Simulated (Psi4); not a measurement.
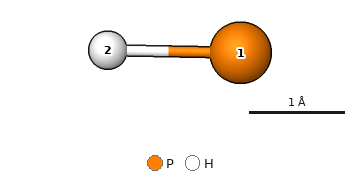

The structure (ball-and-stick view, seen at a tilt; atoms are numbered from 1 in the order of the input). Bond lengths as drawn: H–P 1.40 Å.

Run report: PH, single-point calculation

- system: PH, multiplicity 3
- method: B3LYP/cc-pVTZ, UKS (Psi4 1.11)

The geometry comes from this level: GFN2-xTB.

The input (calc.in)
```
memory 1600 mb

molecule {
  0 3
  P      0.000000     0.000000     0.000000
  H      0.000000     0.000000     1.399070
  symmetry c1
}

set {
  basis cc-pVTZ
  reference uks
  puream true
  scf_type pk
  dft_radial_points 15
  dft_spherical_points 26
  maxiter 150
}

e, wfn = energy("b3lyp", return_wfn=True)
```

Launched with:
```bash
psi4 calc.in calc.out -n 1
```

Log
```
Psi4 1.11 release

   => Loading Basis Set <=

    Name: CC-PVTZ
    Role: ORBITAL
    Keyword: BASIS

         ---------------------------------------------------------
                                   SCF
                              UKS Reference
                        1 Threads,   1525 MiB Core
         ---------------------------------------------------------

  ==> Geometry <==

    Molecular point group: c1
    Full point group: C_inf_v

    Geometry (in Angstrom), charge = 0, multiplicity = 3:

       Center              X                  Y                   Z               Mass
    ------------   -----------------  -----------------  -----------------  -----------------
         P            0.000000000000     0.000000000000    -0.044088423958    30.973761998420
         H            0.000000000000     0.000000000000     1.354981576042     1.007825032230

  Running in c1 symmetry.

  Rotational constants: A = ************  B =      8.82345  C =      8.82345 [cm^-1]
  Rotational constants: A = ************  B = 264520.43241  C = 264520.43241 [MHz]
  Nuclear repulsion =    5.673524669995068

  Charge       = 0
  Multiplicity = 3
  Electrons    = 16
  Nalpha       = 9
  Nbeta        = 7

  ==> Algorithm <==

  SCF Algorithm Type is PK.
  DIIS enabled.
  MOM disabled.
  Fractional occupation disabled.
  Guess Type is SAD.
  Energy threshold   = 1.00e-06
  Density threshold  = 1.00e-06
  Integral threshold = 1.00e-12

  ==> Primary Basis <==

  Basis Set: CC-PVTZ
    Blend: CC-PVTZ
    Number of shells: 18
    Number of basis functions: 48
    Number of Cartesian functions: 54
    Spherical Harmonics?: true
    Max angular momentum: 3

  ==> DFT Potential <==

   => LibXC <=

    Version 7.1.2

   => Composite Functional: B3LYP <=

    B3LYP Hyb-GGA Exchange-Correlation Functional

    Deriv               =              1
    GGA                 =           TRUE
    Meta                =          FALSE

    Exchange Hybrid     =           TRUE
    MP2 Hybrid          =          FALSE

   => Exchange Functionals <=

    0.0800   Slater exchange
    0.7200         Becke 88

   => Exact (HF) Exchange <=

    0.2000               HF

   => Correlation Functionals <=

    0.1900   Vosko, Wilk & Nusair (VWN5_RPA)
    0.8100   Lee, Yang & Parr

   => LibXC Density Thresholds  <==

    XC_HYB_GGA_XC_B3LYP:  1.00E-15

   => Molecular Quadrature <=

    Radial Scheme          =       TREUTLER
    Pruning Scheme         =           NONE
    Nuclear Scheme         =       TREUTLER

    Blocking Scheme        =         OCTREE
    BS radius alpha        =              1
    Pruning alpha          =              1
    Radial Points          =             15
    Spherical Points       =             26
    Total Points           =            745
    Total Blocks           =             11
    Max Points             =            100
    Max Functions          =             48
    Weights Tolerance      =       1.00E-15

  ==> Integral Setup <==

  Using in-core PK algorithm.
   Calculation information:
      Number of atoms:                   2
      Number of AO shells:              18
      Number of primitives:             68
      Number of atomic orbitals:        54
      Number of basis functions:        48

      Integral cutoff                 1.00e-12
      Number of threads:                 1

  Performing in-core PK
  Using 1384152 doubles for integral storage.
  We computed 14706 shell quartets total.
  Whereas there are 14706 unique shell quartets.

  ==> DiskJK: Disk-Based J/K Matrices <==

    J tasked:                  Yes
    K tasked:                  Yes
    wK tasked:                  No
    Memory [MiB]:             1143
    Schwarz Cutoff:          1E-12

  Cached 100.0% of DFT collocation blocks in 0.001 [GiB].

  Minimum eigenvalue in the overlap matrix is 4.0496214823E-03.
  Reciprocal condition number of the overlap matrix is 1.0251781584E-03.
    Using symmetric orthogonalization.

  ==> Pre-Iterations <==

  SCF Guess: Superposition of Atomic Densities via on-the-fly atomic UHF (no occupation information).

   -------------------------
    Irrep   Nso     Nmo
   -------------------------
     A         48      48
   -------------------------
    Total      48      48
   -------------------------

  ==> Iterations <==

                        Total Energy        Delta E     RMS |[F,P]|

   @UKS iter SAD:  -341.56808275262358   -3.41568e+02   0.00000e+00
   @UKS iter   1:  -341.89612424638892   -3.28041e-01   5.02521e-03 ADIIS/DIIS
   @UKS iter   2:  -341.91226921459645   -1.61450e-02   2.79683e-03 ADIIS/DIIS
   @UKS iter   3:  -341.91935547817707   -7.08626e-03   2.05048e-04 ADIIS/DIIS
   @UKS iter   4:  -341.91942588282757   -7.04047e-05   7.71744e-05 DIIS
   @UKS iter   5:  -341.91943844392966   -1.25611e-05   2.06654e-05 DIIS
   @UKS iter   6:  -341.91943935706945   -9.13140e-07   2.40711e-06 DIIS
   @UKS iter   7:  -341.91943937552736   -1.84579e-08   3.76853e-07 DIIS
  Energy and wave function converged.

  ==> Post-Iterations <==

   Electrons on quadrature grid:
      Nalpha   =    9.0009409551 ; deviation = 9.410e-04
      Nbeta    =    7.0080172385 ; deviation = 8.017e-03
      Ntotal   =   16.0089581936 ; deviation = 8.958e-03

   @Spin Contamination Metric:   6.409711106E-03
   @S^2 Expected:                2.000000000E+00
   @S^2 Observed:                2.006409711E+00
   @S   Expected:                1.000000000E+00
   @S   Observed:                1.000000000E+00

    Orbital Energies [Eh]
    ---------------------

    Alpha Occupied:

       1A    -77.126394     2A     -6.575922     3A     -4.741437
       4A     -4.741437     5A     -4.733454     6A     -0.628867
       7A     -0.351553     8A     -0.256849     9A     -0.256849

    Alpha Virtual:

      10A      0.030996    11A      0.166076    12A      0.244307
      13A      0.244307    14A      0.258183    15A      0.261949
      16A      0.261949    17A      0.264039    18A      0.264852
      19A      0.385472    20A      0.545808    21A      0.822239
      22A      0.822239    23A      1.072150    24A      1.216863
      25A      1.216863    26A      1.218139    27A      1.219317
      28A      1.296063    29A      1.300619    30A      1.300619
      31A      1.320174    32A      1.466345    33A      1.549040
      34A      1.549040    35A      1.619891    36A      1.876057
      37A      1.876057    38A      2.075622    39A      2.448978
      40A      3.280025    41A      3.291780    42A      3.294020
      43A      3.583944    44A      3.583944    45A      3.966297
      46A      3.966297    47A      3.993482    48A      4.874209

    Beta Occupied:

       1A    -77.118099     2A     -6.567276     3A     -4.728507
       4A     -4.724170     5A     -4.724170     6A     -0.563316
       7A     -0.326445

    Beta Virtual:

       8A     -0.120322     9A     -0.120322    10A      0.047132
      11A      0.180117    12A      0.280220    13A      0.284985
      14A      0.284985    15A      0.302324    16A      0.302324
      17A      0.334346    18A      0.337951    19A      0.407482
      20A      0.566501    21A      0.837890    22A      0.837890
      23A      1.089157    24A      1.255737    25A      1.255737
      26A      1.285930    27A      1.287439    28A      1.355260
      29A      1.369747    30A      1.385090    31A      1.385090
      32A      1.480860    33A      1.590836    34A      1.590836
      35A      1.640160    36A      1.920167    37A      1.920167
      38A      2.085042    39A      2.449854    40A      3.295684
      41A      3.296340    42A      3.296505    43A      3.586897
      44A      3.586897    45A      3.967528    46A      3.967528
      47A      3.994869    48A      4.878805

    Final Occupation by Irrep:
              A
    DOCC [     7 ]
    SOCC [     2 ]
    NA   [     9 ]
    NB   [     7 ]

  @UKS Final Energy:  -341.91943937552736

   => Energetics <=

    Nuclear Repulsion Energy =              5.6735246699950679
    One-Electron Energy =                -483.5025947082934863
    Two-Electron Energy =                 154.9007439020873846
    DFT Exchange-Correlation Energy =     -18.9911132393163626
    Empirical Dispersion Energy =           0.0000000000000000
    VV10 Nonlocal Energy =                  0.0000000000000000
    Total Energy =                       -341.9194393755273609

  UHF NO Occupations:
  HONO-2 :    7  A 1.9972803
  HONO-1 :    8  A 1.0000000
  HONO-0 :    9  A 1.0000000
  LUNO+0 :   10  A 0.0027197
  LUNO+1 :   11  A 0.0004877
  LUNO+2 :   12  A 0.0000005
  LUNO+3 :   13  A 0.0000005

Computation Completed

Properties will be evaluated at   0.000000,   0.000000,   0.000000 [a0]

Properties computed using the SCF density matrix

 Multipole Moments:

 ------------------------------------------------------------------------------------
     Multipole            Electronic (a.u.)      Nuclear  (a.u.)        Total (a.u.)
 ------------------------------------------------------------------------------------

 L = 1.  Multiply by 2.5417464519 to convert [e a0] to [Debye]
 Dipole X            :         -0.0000000            0.0000000           -0.0000000
 Dipole Y            :         -0.0000000            0.0000000           -0.0000000
 Dipole Z            :         -1.1351284            1.3108184            0.1756900
 Magnitude           :                                                    0.1756900

 ------------------------------------------------------------------------------------

	total time  =          2 seconds =       0.03 minutes

    Psi4 run time: 0:00:02.07
```

Results in brief

```tsv
quantity	value
outcome	converged
total energy	−341.919439 hartree
basis functions	48
⟨S²⟩	2.006
dipole moment	0.45 D
hardware	1 thread of Intel Xeon (Sapphire Rapids), 64 GiB of memory available, shared host
wall time	3.3 s
peak memory	0.39 GiB
```

Notes

These settings are looser than, or depart from, a standard set-up, so the numbers are not reference values for this system.
